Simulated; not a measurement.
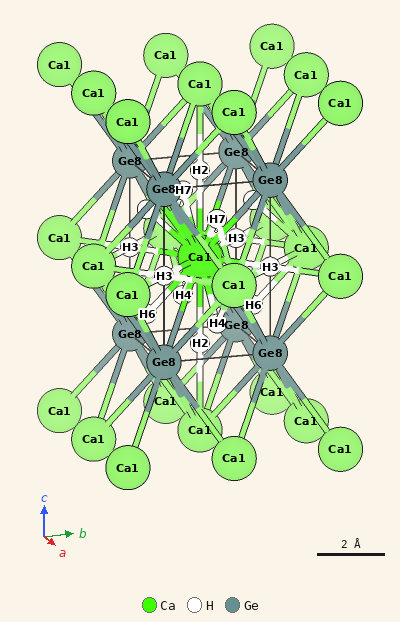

*The structure as given in the input (ball-and-stick view of the cell of the calculation, seen slightly off an axis; neighbours outside the cell are drawn fainter; atoms are numbered from 1 in the order of the input).*

**Geometry relaxation, with input and output: CaGeH₆ (part 1 of 2)**

The run: geometry relaxation of CaGeH₆ (P4/mmm, 8 atoms in the cell). Method and program: DFT, r2SCAN+rVV10, plane waves, PAW, no spin polarisation.

The structure was built on a prototype by a generator; it need not be a known phase. The geometry comes from this level: PBEsol. Figures and captions count atoms from 1; the log counts them from 0 in places.

Input file
```yaml
crystal:
  lattice:
    - [3.3514423072, 0.0, 0.0]
    - [0.0, 3.3514423072, 0.0]
    - [0.0, 0.0, 5.3908978232]
  atoms:
    - { symbol: Ca, position: [0.5, 0.5, 0.5] }
    - { symbol: H, position: [0.5, 0.5, 0.0] }
    - { symbol: H, position: [0.0, 0.0, 0.5] }
    - { symbol: H, position: [0.0, 0.5, 0.1978296995] }
    - { symbol: H, position: [0.5, 0.0, 0.8021703005] }
    - { symbol: H, position: [0.5, 0.0, 0.1978296995] }
    - { symbol: H, position: [0.0, 0.5, 0.8021703005] }
    - { symbol: Ge, position: [0.0, 0.0, 0.0] }
kpoints:
  mp_grid: { grid: [8, 8, 4] }
hamiltonian:
  xc: r2scan
  dispersion: rvv10
scf:
  occupations: { method: fermi_dirac, width: 0.03 }
relax:
  f_tol: 0.01
  cell: {}
  max_steps: 120
output:
  write_density: true
  write_potential: true
  elf: true
  volumetric_format: npy
```

Launched with:
```bash
dft run input.yaml --threads 4 --pin off --max-ram 4608MiB --backend cpu --events-out ev --progress --plain --runs-dir out
```

Log
```
Engine: dft, x86_64-unknown-linux-gnu
Pseudopotentials: kind: paw
Pseudopotential: Ca, paw, valence charge 10, recommended cutoff 500 eV (meta_gga), Ca.paw
Pseudopotential: H, paw, valence charge 1, recommended cutoff 500 eV (meta_gga), H.paw
Pseudopotential: Ge, paw, valence charge 14, recommended cutoff 500 eV (meta_gga), Ge.paw
Functional definition: r2SCAN+rVV10
  parameter k0 = 0.174
  parameter k1 = 0.065
  parameter a1 = 4.9479
  exchange = r2scan_x(k0 = k0, k1 = k1, a1 = a1)
  correlation = r2scan_c + rvv10(11.95, 0.0093)
Crystal: 8 atoms, lattice volume = 60.551 Å³
Basis set: ecut = 500 eV, 1515 PW (Γ), exchange–correlation on 120×120×180 points (64 copies of the dense FFT grid, shifted against one another)
Bands: 23, of which v1, the nominal top of the filled ones, is band 15 counted from 1 (14 counted from 0)
Symmetry: 16 space group operations
Space group: P4/mmm (ITA 123), of the structure as read, at distance tolerance 3.9e-5 Å
k-points: 45 of 256
Non-local potential: Ca, projectors of the file, l = 0: 3, l = 1: 2, l = 2: 2
Non-local potential: H, projectors of the file, l = 0: 2, l = 1: 1
Non-local potential: Ge, projectors of the file, l = 0: 2, l = 1: 2, l = 2: 3, l = 3: 1
PAW form: soft (Blöchl's): semilocal exchange-correlation on the pseudo side does not see the compensation charge
rVV10 density: all electrons in the spheres
PAW frozen core: Ca, regenerated for the run's functional (the file was generated under x = pbe(κ = 0.804, μ = 0.2195149727645171), c = pbe(β = 0.06672455060314922))
PAW frozen core: Ge, regenerated for the run's functional (the file was generated under x = pbe(κ = 0.804, μ = 0.2195149727645171), c = pbe(β = 0.06672455060314922))
PAW one-centre angular grid: Ca, 302 points (default); XC on 160 Gauss nodes
PAW one-centre angular grid: H, 302 points (default); XC on 160 Gauss nodes
PAW one-centre angular grid: Ge, 590 points (default); XC on 160 Gauss nodes
Initial density: superposition of atomic densities (neutral atoms: chi_scale 0, normalization atom), corrected by the library's trained network
Initial wavefunctions: pseudopotential atomic-orbital guess
Functional: x = r2scan, c = r2scan + rvv10(b = 11.95, C = 0.0093); τ floored in thin density (d = 2e-4 eV/Å³)
SCF iter   1: F=—  HF=-6215.001900 eV  |F-HF|=—  |Δ(HF+E_count)|=         —  Δρ=1.10e-2  dr2=6.86e-2  dr2_τ=1.39e-2  ethr=1.77e-3  ⟨swp⟩=6.7  Hψ=5598  notcnv=0  defer=5
preconditioner: auto → Kerker (q_TF=auto, 2.427 Å⁻¹)  [metal: Δε(μ)=0.016 eV  Ē_g=20.957 eV  σ=0.030 eV  W_gap=0.13  n_scr=16 (ndim 8)  ℏωp=25.3 eV  f_vac=0.000  D(μ)=0.81/eV (n_scr^D=2)]
SCF iter   2: F=—  HF=-6215.124191 eV  |F-HF|=—  |Δ(HF+E_count)|=   1.22e-1  Δρ=6.84e-3  dr2=3.29e-2  dr2_τ=2.26e-4  ethr=2.29e-4  ⟨swp⟩=2.0  Hψ=1913  notcnv=0  defer=110
SCF iter   3: F=—  HF=-6215.118419 eV  |F-HF|=—  |Δ(HF+E_count)|=   5.77e-3  Δρ=1.83e-3  dr2=1.01e-3  dr2_τ=7.98e-5  ethr=1.10e-4  ⟨swp⟩=2.1  Hψ=1481  notcnv=0  defer=110
SCF iter   4: F=—  HF=-6215.118277 eV  |F-HF|=—  |Δ(HF+E_count)|=   1.43e-4  Δρ=9.98e-4  dr2=3.46e-4  dr2_τ=1.86e-5  ethr=3.38e-6  ⟨swp⟩=2.0  Hψ=1563  notcnv=0  defer=110
SCF iter   5: F=—  HF=-6215.118433 eV  |F-HF|=—  |Δ(HF+E_count)|=   1.56e-4  Δρ=3.93e-4  dr2=9.92e-5  dr2_τ=2.59e-6  ethr=1.15e-6  ⟨swp⟩=2.0  Hψ=1515  notcnv=0  defer=110
SCF iter   6: F=—  HF=-6215.118456 eV  |F-HF|=—  |Δ(HF+E_count)|=   2.27e-5  Δρ=1.60e-4  dr2=1.19e-5  dr2_τ=4.13e-7  ethr=3.31e-7  ⟨swp⟩=2.4  Hψ=1219  notcnv=0  defer=110
SCF iter   7: F=—  HF=-6215.118460 eV  |F-HF|=—  |Δ(HF+E_count)|=   4.12e-6  Δρ=4.43e-5  dr2=1.01e-6  dr2_τ=2.42e-8  ethr=3.98e-8  ⟨swp⟩=2.6  Hψ=1272  notcnv=0  defer=110
SCF iter   8: F=-6215.118460 eV  HF=-6215.118460 eV  |F-HF|=7.73e-9  |Δ(HF+E_count)|=   1.79e-7  Δρ=5.85e-6  dr2=3.22e-8  dr2_τ=4.70e-10  ethr=3.33e-10  ⟨swp⟩=6.0  Hψ=5330  notcnv=0
SCF 1 converged in 8 iterations: F = -6215.118460 eV  dr2 = 3.22e-8
  greatest PAW one-centre occupation: 0.998 electrons in one spin orbital (limit 2), on the Ge atom at site 7 (counted from 0), in its partial waves of l = 2
relax step   1: F+E_penalty+E_count = -6215.11845988 eV  Δ(F+E_penalty+E_count) = +0.000e0 eV  max|allowed force component| = 9.892e-2 eV/Å  Δτ_max = 0.0000 Å  P = +0.750 GPa  Ω = 60.551 Å³  (8 SCF iters, dr2 threshold 1.00e-7 eV, accepted)
Crystal: 8 atoms, lattice volume = 62.953 Å³
Basis set: ecut = 500 eV, 1589 PW (Γ), exchange–correlation on 120×120×180 points (64 copies of the dense FFT grid, shifted against one another)
rVV10 density: all electrons in the spheres
Initial density: handed on by an earlier stage of this run
Initial wavefunctions: those handed on with the density
iter 1 solved again at ethr=3.78e-4 eV; its pass at ethr=3.10e-3 eV (dr2=1.13e-1 eV) is discarded
SCF iter   1: F=—  HF=-6215.108278 eV  |F-HF|=—  |Δ(HF+E_count)|=         —  Δρ=8.73e-3  dr2=1.14e-1  dr2_τ=2.32e-2  ethr=3.78e-4  ⟨swp⟩=1.5  Hψ=5765  notcnv=0
preconditioner: auto → Kerker (q_TF=auto, 2.411 Å⁻¹)  [metal: Δε(μ)=0.059 eV  Ē_g=9.883 eV  σ=0.030 eV  W_gap=0.40  n_scr=16 (ndim 8)  ℏωp=16.2 eV  f_vac=0.000  D(μ)=1.52/eV (n_scr^D=6)]
SCF iter   2: F=—  HF=-6215.132812 eV  |F-HF|=—  |Δ(HF+E_count)|=   2.45e-2  Δρ=5.33e-3  dr2=4.97e-2  dr2_τ=9.14e-5  ethr=3.78e-4  ⟨swp⟩=2.0  Hψ=1400  notcnv=0
SCF iter   3: F=—  HF=-6215.121616 eV  |F-HF|=—  |Δ(HF+E_count)|=   1.12e-2  Δρ=1.65e-3  dr2=2.83e-3  dr2_τ=7.86e-5  ethr=1.66e-4  ⟨swp⟩=2.5  Hψ=1582  notcnv=0
SCF iter   4: F=—  HF=-6215.121116 eV  |F-HF|=—  |Δ(HF+E_count)|=   5.00e-4  Δρ=8.53e-4  dr2=7.93e-4  dr2_τ=1.65e-5  ethr=9.42e-6  ⟨swp⟩=2.0  Hψ=1644  notcnv=0
SCF iter   5: F=—  HF=-6215.121101 eV  |F-HF|=—  |Δ(HF+E_count)|=   1.52e-5  Δρ=2.60e-4  dr2=8.40e-5  dr2_τ=3.43e-6  ethr=2.64e-6  ⟨swp⟩=2.0  Hψ=1663  notcnv=0
SCF iter   6: F=—  HF=-6215.121088 eV  |F-HF|=—  |Δ(HF+E_count)|=   1.25e-5  Δρ=1.25e-4  dr2=1.14e-5  dr2_τ=2.94e-7  ethr=2.80e-7  ⟨swp⟩=2.0  Hψ=1647  notcnv=0
SCF iter   7: F=-6215.121092 eV  HF=-6215.121092 eV  |F-HF|=2.68e-7  |Δ(HF+E_count)|=   4.01e-6  Δρ=3.42e-5  dr2=6.70e-7  dr2_τ=2.39e-8  ethr=2.67e-9  ⟨swp⟩=6.6  Hψ=5682  notcnv=0
SCF 2 converged in 7 iterations: F = -6215.121092 eV  dr2 = 6.70e-7
relax step   2: F+E_penalty+E_count = -6215.12109243 eV  Δ(F+E_penalty+E_count) = -2.633e-3 eV  max|allowed force component| = 1.090e-1 eV/Å  Δτ_max = 0.0668 Å  P = -0.992 GPa  Ω = 62.953 Å³  energy of the carried Pulay correction = -8.224e-4 eV  (7 SCF iters, dr2 threshold 8.00e-7 eV, accepted)
Crystal: 8 atoms, lattice volume = 61.737 Å³
Basis set: ecut = 500 eV, 1533 PW (Γ), exchange–correlation on 120×120×180 points (64 copies of the dense FFT grid, shifted against one another)
rVV10 density: all electrons in the spheres
iter 1 solved again at ethr=7.03e-5 eV; its pass at ethr=3.10e-3 eV (dr2=2.11e-2 eV) is discarded
SCF iter   1: F=—  HF=-6215.129659 eV  |F-HF|=—  |Δ(HF+E_count)|=         —  Δρ=3.72e-3  dr2=2.12e-2  dr2_τ=4.18e-3  ethr=7.03e-5  ⟨swp⟩=2.0  Hψ=5429  notcnv=0
preconditioner: auto → none  [insulator: Δε(μ)=0.136 eV  Ē_g=9.832 eV  σ=0.030 eV  W_gap=0.68  n_scr=16 (ndim 8)  ℏωp=16.4 eV  f_vac=0.000  D(μ)=0.73/eV (n_scr^D=2)  ε∞_Penn≈3.8]
SCF iter   2: F=—  HF=-6215.132264 eV  |F-HF|=—  |Δ(HF+E_count)|=   2.60e-3  Δρ=1.62e-3  dr2=4.33e-3  dr2_τ=1.10e-4  ethr=7.03e-5  ⟨swp⟩=2.5  Hψ=1684  notcnv=0
SCF iter   3: F=—  HF=-6215.131244 eV  |F-HF|=—  |Δ(HF+E_count)|=   1.02e-3  Δρ=8.92e-4  dr2=3.38e-4  dr2_τ=8.00e-6  ethr=1.44e-5  ⟨swp⟩=2.0  Hψ=1572  notcnv=0  defer=4
SCF iter   4: F=—  HF=-6215.131275 eV  |F-HF|=—  |Δ(HF+E_count)|=   3.15e-5  Δρ=2.63e-4  dr2=2.05e-5  dr2_τ=8.94e-7  ethr=1.13e-6  ⟨swp⟩=1.8  Hψ=1252  notcnv=0  defer=4
SCF iter   5: F=—  HF=-6215.131286 eV  |F-HF|=—  |Δ(HF+E_count)|=   1.05e-5  Δρ=5.97e-5  dr2=1.08e-6  dr2_τ=8.00e-8  ethr=6.84e-8  ⟨swp⟩=2.1  Hψ=1139  notcnv=0  defer=4
SCF iter   6: F=-6215.131287 eV  HF=-6215.131287 eV  |F-HF|=6.37e-12  |Δ(HF+E_count)|=   8.94e-7  Δρ=1.03e-5  dr2=4.85e-8  dr2_τ=2.47e-9  ethr=2.67e-9  ⟨swp⟩=8.0  Hψ=5365  notcnv=0
SCF 3 converged in 6 iterations: F = -6215.131287 eV  dr2 = 4.85e-8
relax step   3: F+E_penalty+E_count = -6215.13128684 eV  Δ(F+E_penalty+E_count) = -1.019e-2 eV  max|allowed force component| = 3.858e-2 eV/Å  Δτ_max = 0.0342 Å  P = -0.139 GPa  Ω = 61.737 Å³  energy of the carried Pulay correction = -4.102e-4 eV  (6 SCF iters, dr2 threshold 8.00e-7 eV, accepted)
Crystal: 8 atoms, lattice volume = 61.536 Å³
rVV10 density: all electrons in the spheres
iter 1 solved again at ethr=1.73e-6 eV; its pass at ethr=3.10e-3 eV (dr2=5.19e-4 eV) is discarded
SCF iter   1: F=—  HF=-6215.131690 eV  |F-HF|=—  |Δ(HF+E_count)|=         —  Δρ=7.87e-4  dr2=5.31e-4  dr2_τ=7.50e-4  ethr=1.73e-6  ⟨swp⟩=2.1  Hψ=5754  notcnv=0
preconditioner: auto → Kerker (q_TF=auto, 2.420 Å⁻¹)  [metal: Δε(μ)=0.032 eV  Ē_g=9.899 eV  σ=0.030 eV  W_gap=0.26  n_scr=16 (ndim 8)  ℏωp=16.4 eV  f_vac=0.000  D(μ)=0.88/eV (n_scr^D=2)]
SCF iter   2: F=—  HF=-6215.132779 eV  |F-HF|=—  |Δ(HF+E_count)|=   1.09e-3  Δρ=4.80e-4  dr2=2.34e-4  dr2_τ=2.01e-6  ethr=1.73e-6  ⟨swp⟩=2.0  Hψ=1966  notcnv=0
SCF iter   3: F=—  HF=-6215.132724 eV  |F-HF|=—  |Δ(HF+E_count)|=   5.54e-5  Δρ=1.34e-4  dr2=8.63e-6  dr2_τ=1.43e-6  ethr=7.81e-7  ⟨swp⟩=2.0  Hψ=1244  notcnv=0
SCF iter   4: F=—  HF=-6215.132729 eV  |F-HF|=—  |Δ(HF+E_count)|=   5.42e-6  Δρ=5.00e-5  dr2=1.86e-6  dr2_τ=1.10e-7  ethr=2.88e-8  ⟨swp⟩=2.5  Hψ=1565  notcnv=0
SCF iter   5: F=-6215.132730 eV  HF=-6215.132730 eV  |F-HF|=9.21e-8  |Δ(HF+E_count)|=   4.66e-7  Δρ=1.05e-5  dr2=7.62e-8  dr2_τ=1.83e-9  ethr=2.67e-9  ⟨swp⟩=8.0  Hψ=5383  notcnv=0
SCF 4 converged in 5 iterations: F = -6215.132730 eV  dr2 = 7.62e-8
relax step   4: F+E_penalty+E_count = -6215.13272981 eV  Δ(F+E_penalty+E_count) = -1.443e-3 eV  max|allowed force component| = 5.821e-3 eV/Å  Δτ_max = 0.0017 Å  P = +0.035 GPa  Ω = 61.536 Å³  energy of the carried Pulay correction = -3.411e-4 eV  (5 SCF iters, dr2 threshold 8.00e-7 eV, accepted)
Crystal: 8 atoms, lattice volume = 61.582 Å³
rVV10 density: all electrons in the spheres
iter 1 solved again at ethr=1.29e-7 eV; its pass at ethr=3.10e-3 eV (dr2=3.86e-5 eV) is discarded
SCF iter   1: F=—  HF=-6215.132761 eV  |F-HF|=—  |Δ(HF+E_count)|=         —  Δρ=2.06e-4  dr2=3.85e-5  dr2_τ=3.78e-5  ethr=1.29e-7  ⟨swp⟩=2.0  Hψ=5282  notcnv=0
preconditioner: auto → Kerker (q_TF=auto, 2.420 Å⁻¹)  [metal: Δε(μ)=0.027 eV  Ē_g=9.902 eV  σ=0.030 eV  W_gap=0.22  n_scr=16 (ndim 8)  ℏωp=16.4 eV  f_vac=0.000  D(μ)=0.94/eV (n_scr^D=2)]
SCF iter   2: F=—  HF=-6215.132815 eV  |F-HF|=—  |Δ(HF+E_count)|=   5.38e-5  Δρ=1.23e-4  dr2=1.68e-5  dr2_τ=1.04e-7  ethr=1.28e-7  ⟨swp⟩=2.0  Hψ=1687  notcnv=0
SCF iter   3: F=—  HF=-6215.132811 eV  |F-HF|=—  |Δ(HF+E_count)|=   4.06e-6  Δρ=3.10e-5  dr2=6.95e-7  dr2_τ=7.03e-8  ethr=5.59e-8  ⟨swp⟩=2.0  Hψ=1220  notcnv=0
SCF iter   4: F=-6215.132811 eV  HF=-6215.132811 eV  |F-HF|=5.76e-8  |Δ(HF+E_count)|=   2.31e-7  Δρ=1.15e-5  dr2=1.50e-7  dr2_τ=5.67e-9  ethr=5.06e-10  ⟨swp⟩=7.8  Hψ=4887  notcnv=0
SCF 5 converged in 4 iterations: F = -6215.132811 eV  dr2 = 1.50e-7
relax step   5: F+E_penalty+E_count = -6215.13281111 eV  Δ(F+E_penalty+E_count) = -8.129e-5 eV  max|allowed force component| = 8.890e-4 eV/Å  Δτ_max = 0.0003 Å  P = +0.001 GPa  Ω = 61.582 Å³  energy of the carried Pulay correction = -3.571e-4 eV  (4 SCF iters, dr2 threshold 1.52e-7 eV, accepted)
rVV10 density: all electrons in the spheres
Initial wavefunctions: pseudopotential atomic-orbital guess (no wavefunctions were taken with the density)
iter 1 solved again at ethr=9.07e-7 eV; its pass at ethr=3.10e-3 eV (dr2=2.72e-4 eV) is discarded
SCF iter   1: F=—  HF=-6215.133211 eV  |F-HF|=—  |Δ(HF+E_count)|=         —  Δρ=4.65e-5  dr2=2.35e-7  dr2_τ=2.99e-7  ethr=9.07e-7  ⟨swp⟩=2.5  Hψ=7903  notcnv=0
eigensolver tolerance schedule: the retry pair's looser diagonalisation over-reported the residual by 1157.75 of it (diagonalisation noise at 0.51 of the residual, at the tolerance the schedule requests for it); recorded, not acted on — ethr = c·dr2/N_el stays at c = 1.0e-1
preconditioner: auto → Kerker (q_TF=auto, 2.420 Å⁻¹)  [metal: Δε(μ)=0.027 eV  Ē_g=9.900 eV  σ=0.030 eV  W_gap=0.22  n_scr=16 (ndim 8)  ℏωp=16.4 eV  f_vac=0.000  D(μ)=0.94/eV (n_scr^D=2)]
SCF iter   2: F=—  HF=-6215.133212 eV  |F-HF|=—  |Δ(HF+E_count)|=   1.05e-6  Δρ=2.54e-5  dr2=1.11e-7  dr2_τ=7.36e-8  ethr=7.83e-10  ⟨swp⟩=2.1  Hψ=1673  notcnv=0
SCF iter   3: F=—  HF=-6215.133213 eV  |F-HF|=—  |Δ(HF+E_count)|=   8.70e-7  Δρ=3.45e-6  dr2=1.47e-8  dr2_τ=4.24e-10  ethr=3.71e-10  ⟨swp⟩=2.0  Hψ=1322  notcnv=0
SCF iter   4: F=—  HF=-6215.133213 eV  |F-HF|=—  |Δ(HF+E_count)|=   9.65e-9  Δρ=2.73e-6  dr2=3.60e-9  dr2_τ=8.64e-10  ethr=4.88e-11  ⟨swp⟩=2.0  Hψ=1660  notcnv=0
SCF iter   5: F=—  HF=-6215.133213 eV  |F-HF|=—  |Δ(HF+E_count)|=   8.63e-9  Δρ=5.31e-7  dr2=8.53e-11  dr2_τ=1.81e-11  ethr=1.20e-11  ⟨swp⟩=2.0  Hψ=1300  notcnv=0
SCF iter   6: F=-6215.133213 eV  HF=-6215.133213 eV  |F-HF|=6.37e-12  |Δ(HF+E_count)|=  3.17e-10  Δρ=1.59e-7  dr2=1.12e-11  dr2_τ=5.60e-13  ethr=1.00e-12  ⟨swp⟩=5.3  Hψ=3655  notcnv=0
SCF 6 converged in 6 iterations: F = -6215.133213 eV  dr2 = 1.12e-11
relax step   6: F+E_penalty+E_count = -6215.13321257 eV  Δ(F+E_penalty+E_count) = -4.015e-4 eV  max|allowed force component| = 9.286e-4 eV/Å  Δτ_max = 0.0000 Å  P = +0.009 GPa  Ω = 61.582 Å³  stress off target by 1.71e-2 GPa  SCF on the basis re-selected at this cell (its energy is not comparable with the rows above)  (6 SCF iters)
```

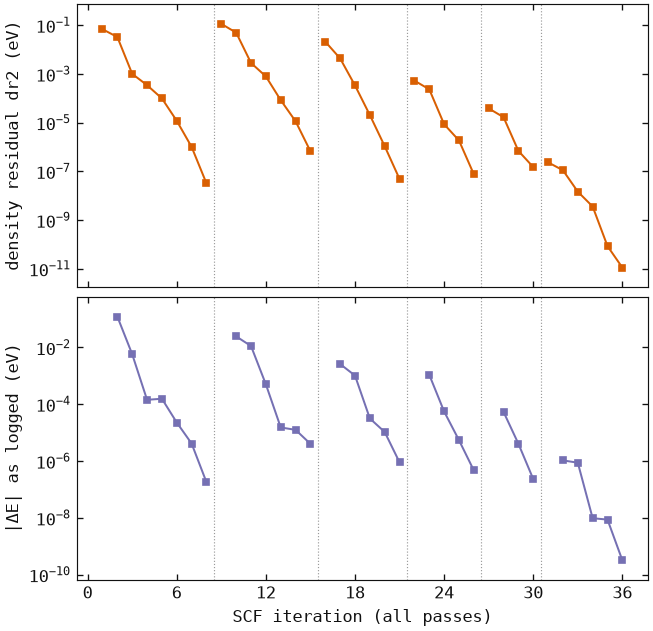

*Convergence of the self-consistent field: density residual dr2 and size of the energy change against the SCF iteration. The dotted lines part the SCF passes of the relaxation: geometry steps, rejected trials and re-solves on a re-selected basis.*

The 6 passes take 4 to 8 iterations each, 36 in all.

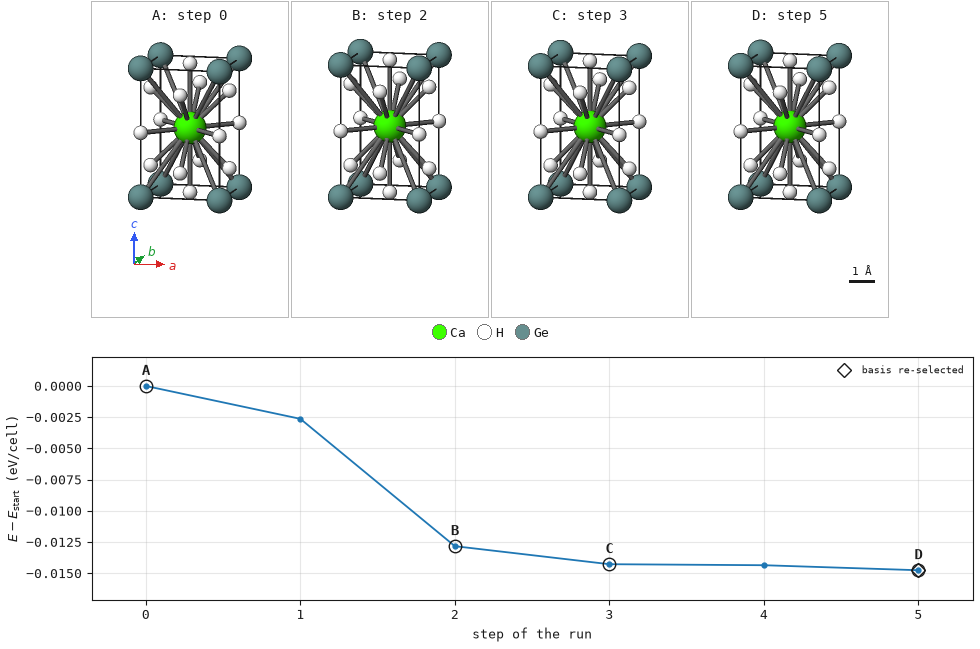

*Frames of the relaxation (ball-and-stick view of the cell of the calculation, seen at an oblique angle) above the curves, on which the letters mark them (the first geometry is step 0 here and step 1 in the log).*

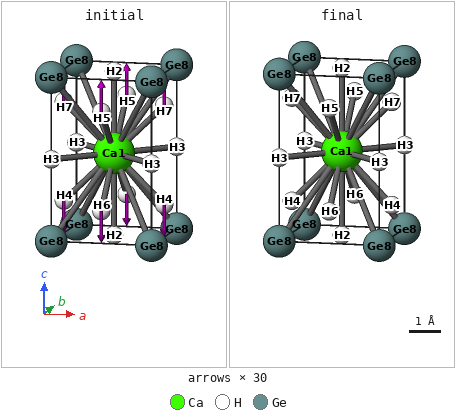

*Before (left) and after (right) the relaxation, at one scale (ball-and-stick view of the cell of the calculation, seen at an oblique angle). The pink arrows give the displacements (without the part carried along by the change of the cell), magnified 30 times.*

The largest moves relative to the cell, 0.035 Å, are those of H4, H5, H6 and H7. Ca and Ge stay in place. Cell: a = b 3.351 → 3.346 Å (−0.2 %), c 5.391 → 5.502 Å (+2.1 %). Volume +1.7 %. Among the contacts that change: Ca1–H2 2.695 → 2.751 Å, Ca1–H4 2.337 → 2.383 Å, Ca1–Ge8 3.589 → 3.628 Å, Ca1–H3 2.370 → 2.366 Å. Among the angles that change: Ca1–H4–Ca1 91.6° → 89.2°. The space group stays P4/mmm (No. 123). The energy falls by 14.4 meV per cell of the calculation in 4 geometry steps. Largest force component: 0.099 eV/Å at the start, 0.00093 eV/Å at the end. Pressure: 0.75 GPa at the start and 0.01 GPa at the end. A last SCF at the same geometry on a re-selected plane-wave basis shifts the energy by −0.4 meV per cell of the calculation. (Atoms are counted from 1 in the order of the input.)

The r2SCAN+rVV10 relaxation behind this (8 atoms in its input) took 1.7 min (wall time) on 4 threads of Intel Xeon at 2.5 GHz (Skylake/Cascade Lake), with a peak memory of 0.65 GiB. The host was shared, so the time is rough. The program was a development build.
